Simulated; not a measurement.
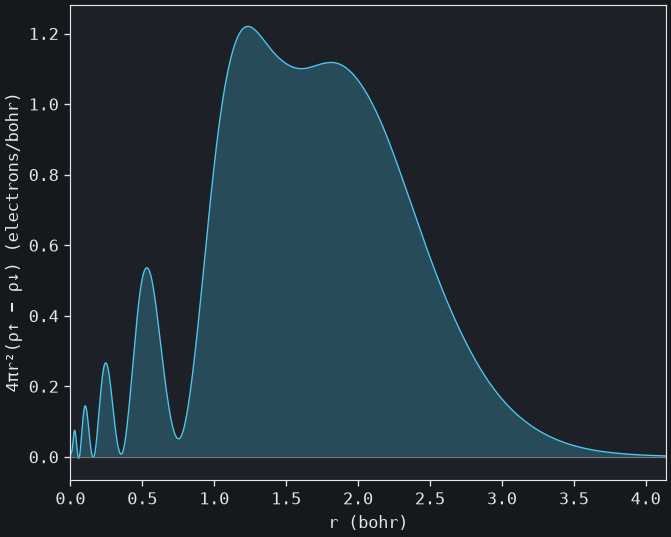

System: Am¹³⁺ (Z = 95, 82 electrons), configuration [Xe] 4f14 5d10 6s2 6p1 7s1 (high spin). Level of theory: scalar-relativistic Kohn-Sham, PBE, spin-polarised, spherical densities, finite nucleus. Computed with the in-house radial solver.

The plot shows the radial spin density.

Q: Describe it and give its main numbers.

Answer: The curve integrates to 2 unpaired electrons, held by 6p (+1) and 7s (+1). Its largest value, 1.22 electrons/bohr, lies near r = 1.2 bohr. Regions of the opposite sign are negligible.

The run behind this took 0.32 s on one thread (processor not recorded).
